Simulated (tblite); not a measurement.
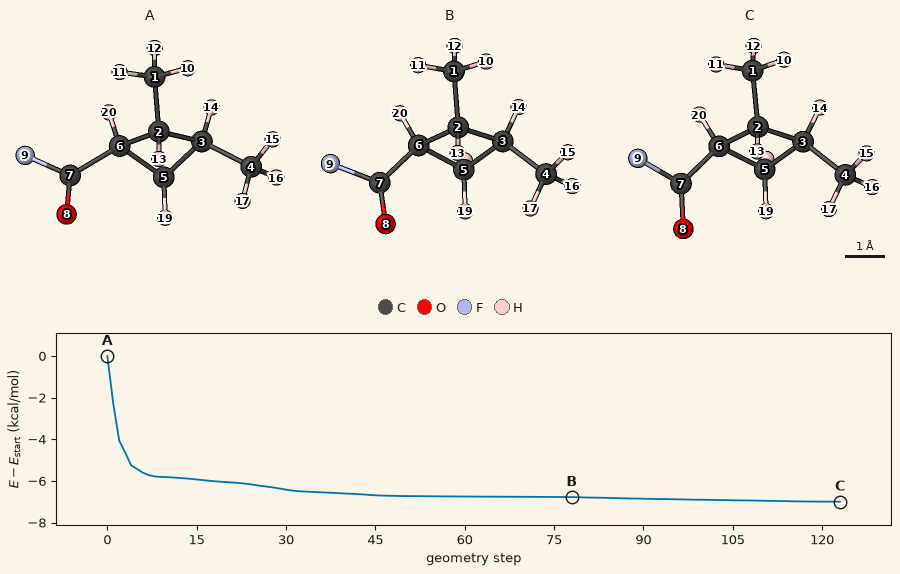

Frames of a relaxation of C7H11FO, marked on the history of the run. Style: ball-and-stick. Shown at a tilt.

Method: tblite 0.8.0, GFN2-xTB geometry optimisation, gas phase. 

Q: Describe the path.

A: After 123 geometry steps the energy has fallen by 6.99 kcal/mol. The largest move after the best rigid fit is that of the F atom, 1.06 Å. Largest moves by element: F 1.06 Å, O 0.74 Å, H 0.47 Å, C 0.37 Å. Some distances before and after: C–C 1.550 → 1.480 Å, C–O 1.218 → 1.181 Å, C–F 1.350 → 1.374 Å, C–H 1.110 → 1.090 Å. Among the angles between lasting bonds that change: C–C–F 115.7° → 110.7°, C–C–C 117.1° → 113.1°, C–C–H 111.1° → 115.0°. Groups turn about C–C by about 35°. From step 0 to 78: the O atom moves most (0.56 Å), energy −6.77 kcal/mol. From step 78 to 123: the F atom moves most (0.62 Å), energy −0.22 kcal/mol.

```json
{"step": "0", "E − E(0), kcal/mol": "0.00"}
{"step": "1", "E − E(0), kcal/mol": "-2.29"}
{"step": "2", "E − E(0), kcal/mol": "-4.06"}
{"step": "3", "E − E(0), kcal/mol": "-4.62"}
{"step": "4", "E − E(0), kcal/mol": "-5.25"}
{"step": "5", "E − E(0), kcal/mol": "-5.42"}
{"step": "6", "E − E(0), kcal/mol": "-5.60"}
{"step": "7", "E − E(0), kcal/mol": "-5.72"}
{"step": "8", "E − E(0), kcal/mol": "-5.78"}
{"step": "9", "E − E(0), kcal/mol": "-5.80"}
{"step": "10", "E − E(0), kcal/mol": "-5.81"}
{"step": "16", "E − E(0), kcal/mol": "-5.95"}
{"step": "22", "E − E(0), kcal/mol": "-6.09"}
{"step": "28", "E − E(0), kcal/mol": "-6.31"}
{"step": "34", "E − E(0), kcal/mol": "-6.51"}
{"step": "40", "E − E(0), kcal/mol": "-6.60"}
{"step": "46", "E − E(0), kcal/mol": "-6.69"}
{"step": "52", "E − E(0), kcal/mol": "-6.73"}
{"step": "58", "E − E(0), kcal/mol": "-6.74"}
{"step": "64", "E − E(0), kcal/mol": "-6.75"}
{"step": "69", "E − E(0), kcal/mol": "-6.76"}
{"step": "75", "E − E(0), kcal/mol": "-6.76"}
{"step": "81", "E − E(0), kcal/mol": "-6.79"}
{"step": "87", "E − E(0), kcal/mol": "-6.83"}
{"step": "93", "E − E(0), kcal/mol": "-6.86"}
{"step": "99", "E − E(0), kcal/mol": "-6.90"}
{"step": "105", "E − E(0), kcal/mol": "-6.92"}
{"step": "111", "E − E(0), kcal/mol": "-6.95"}
{"step": "117", "E − E(0), kcal/mol": "-6.98"}
{"step": "123", "E − E(0), kcal/mol": "-6.99"}
```
